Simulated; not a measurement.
## Cn⁺: atomic calculation

- system: the copernicium ion Cn⁺ in the configuration [Rn] 5f14 6d9 7s2 (6d3/2: 4, 6d5/2: 5).
- method: Dirac Kohn-Sham, PBE, spin-unpolarised, spherical densities, finite nucleus (the in-house radial solver)

### The input
```
Z 112
configuration [Rn] 5f14 6d4 6d5 7s2
relativity Dirac
functional pbe,pbe
spin unpolarised
j_filling energy
nucleus finite rms 6.0716 fm
c 137.035999084
```

Energies in input and log are in hartree, lengths in bohr (the nuclear radius in fm).

Hardware: 1 CPU thread, shared host.

### Log
```
1s1/2   1   2.0000       -7031.83413996
2s1/2   1   2.0000       -1428.58747649
2p1/2   1   2.0000       -1393.29299311
2p3/2   1   4.0000        -994.90924261
3s1/2   1   2.0000        -382.66457723
3p1/2   1   2.0000        -365.00962108
3p3/2   1   4.0000        -268.75388592
3d3/2   1   4.0000        -240.67784182
3d5/2   1   6.0000        -224.22639444
4s1/2   1   2.0000        -109.29012806
4p1/2   1   2.0000        -100.57848834
4p3/2   1   4.0000         -73.18086432
4d3/2   1   4.0000         -59.53808533
4d5/2   1   6.0000         -55.11174384
4f5/2   1   6.0000         -37.20792931
4f7/2   1   8.0000         -35.90672731
5s1/2   1   2.0000         -28.43280680
5p1/2   1   2.0000         -24.52920100
5p3/2   1   4.0000         -16.70343485
5d3/2   1   4.0000         -10.99452352
5d5/2   1   6.0000          -9.88652031
5f5/2   1   6.0000          -3.16941719
5f7/2   1   8.0000          -2.93727974
6s1/2   1   2.0000          -5.34811758
6p1/2   1   2.0000          -3.94554333
6p3/2   1   4.0000          -2.32986995
6d3/2   1   4.0000          -0.75445846
6d5/2   1   5.0000          -0.62967954
7s1/2   1   2.0000          -0.67676310
Etot -47355.5595972893
Ekin 67576.61581502449
Encl -131090.33879143835
Eh 16861.040580718414
Exc -702.8772015938498
err 1.8804658546685128e-08
it 14
```

### Orbitals

| orbital | occupation | energy (eV) | ⟨r⟩ (bohr) | outer maximum (bohr) |
| --- | --- | --- | --- | --- |
| 1s | 2 | −191346.0 | 0.009826 | 0.00528 |
| 2s | 2 | −38873.8 | 0.04028 | 0.0346 |
| 2p1/2 | 2 | −37913.4 | 0.03121 | 0.0226 |
| 2p3/2 | 4 | −27072.9 | 0.04461 | 0.0346 |
| 3s | 2 | −10412.8 | 0.1068 | 0.0998 |
| 3p1/2 | 2 | −9932.4 | 0.09862 | 0.0906 |
| 3p3/2 | 4 | −7313.2 | 0.1225 | 0.114 |
| 3d3/2 | 4 | −6549.2 | 0.1044 | 0.0861 |
| 3d5/2 | 6 | −6101.5 | 0.1109 | 0.0918 |
| 4s | 2 | −2973.9 | 0.2292 | 0.221 |
| 4p1/2 | 2 | −2736.9 | 0.2246 | 0.215 |
| 4p3/2 | 4 | −1991.4 | 0.2681 | 0.258 |
| 4d3/2 | 4 | −1620.1 | 0.2595 | 0.244 |
| 4d5/2 | 6 | −1499.7 | 0.2710 | 0.255 |
| 4f5/2 | 6 | −1012.5 | 0.2503 | 0.208 |
| 4f7/2 | 8 | −977.072 | 0.2557 | 0.213 |
| 5s | 2 | −773.696 | 0.4539 | 0.441 |
| 5p1/2 | 2 | −667.474 | 0.4610 | 0.444 |
| 5p3/2 | 4 | −454.524 | 0.5467 | 0.524 |
| 5d3/2 | 4 | −299.176 | 0.5783 | 0.542 |
| 5d5/2 | 6 | −269.026 | 0.6040 | 0.565 |
| 6s | 2 | −145.530 | 0.9303 | 0.875 |
| 6p1/2 | 2 | −107.364 | 0.9931 | 0.918 |
| 5f5/2 | 6 | −86.244 | 0.7028 | 0.608 |
| 5f7/2 | 8 | −79.927 | 0.7198 | 0.621 |
| 6p3/2 | 4 | −63.399 | 1.228 | 1.11 |
| 6d3/2 | 4 | −20.530 | 1.612 | 1.34 |
| 7s | 2 | −18.416 | 2.319 | 2.02 |
| 6d5/2 | 5 | −17.134 | 1.737 | 1.42 |

### Slater integrals of the outer shells (hartree)

| integral | value |
| --- | --- |
| F0(6d5/2,6d5/2) | 0.5209 |
| F2(6d5/2,6d5/2) | 0.2753 |
| F4(6d5/2,6d5/2) | 0.1838 |
| F0(6d5/2,7s1/2) | 0.4342 |
| G2(6d5/2,7s1/2) | 0.1609 |
| F0(6d5/2,6d3/2) | 0.5396 |
| F2(6d5/2,6d3/2) | 0.2846 |
| F4(6d5/2,6d3/2) | 0.1900 |
| G0(6d5/2,6d3/2) | 0.5333 |
| G2(6d5/2,6d3/2) | 0.2829 |
| G4(6d5/2,6d3/2) | 0.1893 |
| F0(6d5/2,6p3/2) | 0.5977 |
| F2(6d5/2,6p3/2) | 0.2953 |
| G1(6d5/2,6p3/2) | 0.3393 |

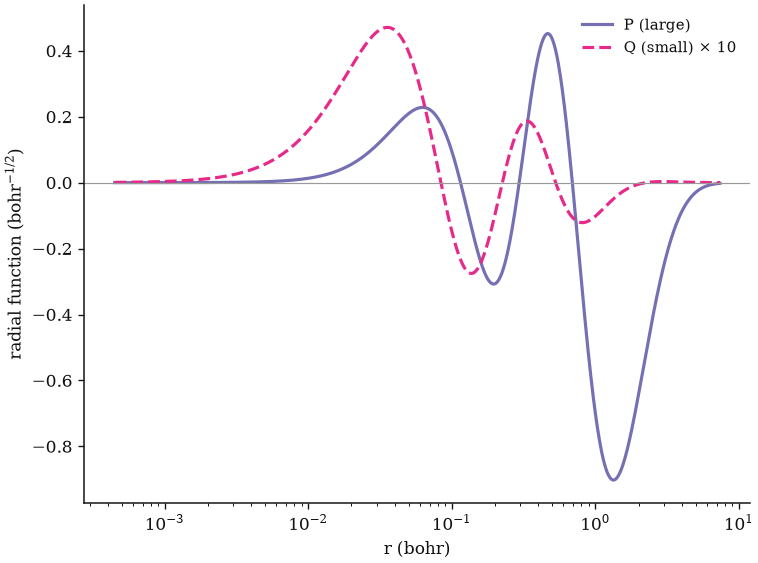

Fig. 1: The large and small radial components of one occupied spinor. It is 6d3/2. The spinor has κ = 2: the large component has l = 2 and 3 radial nodes (r = 0.115, 0.295 and 0.692 bohr), the small one has l = 1. The small component carries 0.026 % of the norm; ⟨r⟩ = 1.61 bohr and the eigenvalue is −20.5 eV. The nodes of P give n − l − 1 and its extent picks the shell; Q has as many nodes as P for κ < 0 and one more for κ > 0.

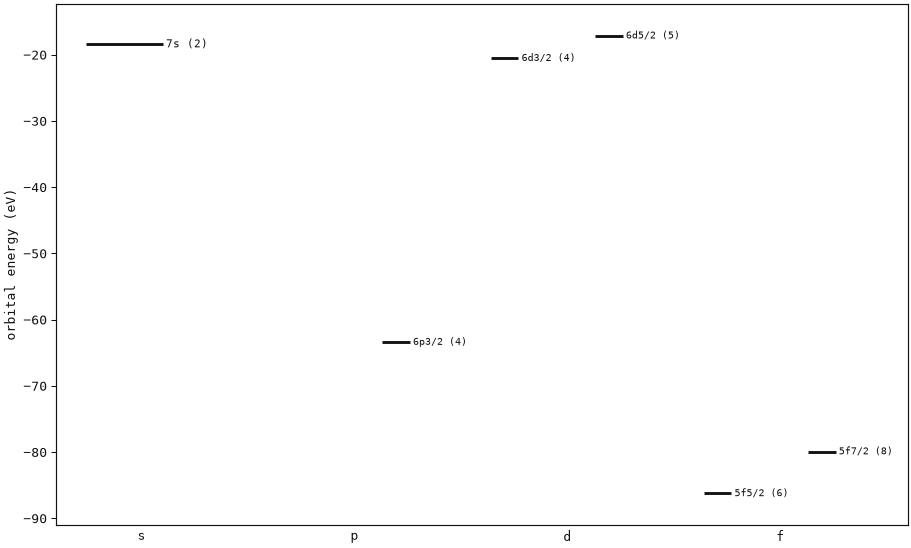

Fig. 2: The outer levels are drawn by angular momentum (occupations in brackets, the lower j at the left of each column). The highest occupied level is 6d5/2 at −17.1 eV. The highest 4 occupied levels, from the top down, are 6d5/2 (−17.1 eV), 7s (−18.4 eV), 6d3/2 (−20.5 eV), 6p3/2 (−63.4 eV). Spin-orbit splittings: 6d 3.40 eV, 5f 6.32 eV.

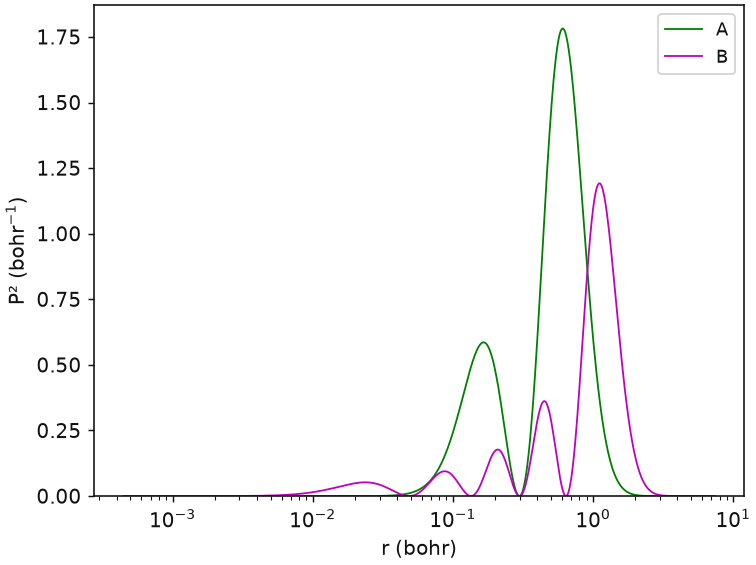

Fig. 3: The radial probability densities P² (large components) of 6p3/2 and 5f5/2. A is 5f5/2; B is 6p3/2. 5f5/2: outer maximum at 0.608 bohr, ⟨r⟩ = 0.703 bohr, 1 node, eigenvalue −86.2 eV; 6p3/2: outer maximum at 1.11 bohr, ⟨r⟩ = 1.23 bohr, 4 nodes, eigenvalue −63.4 eV.

### Results in brief

```
                       quantity                 value
                        outcome             converged
                   total energy   −47355.5596 hartree
                 kinetic energy    67576.6158 hartree
        electron–nucleus energy  −131090.3388 hartree
                 Hartree energy    16861.0406 hartree
    exchange–correlation energy   −702.877202 hartree
radius at density 0.001 e/bohr³             4.04 bohr
                 SCF iterations                    14
```

The run behind this took 0.3 s (wall time) on one thread (processor not recorded).
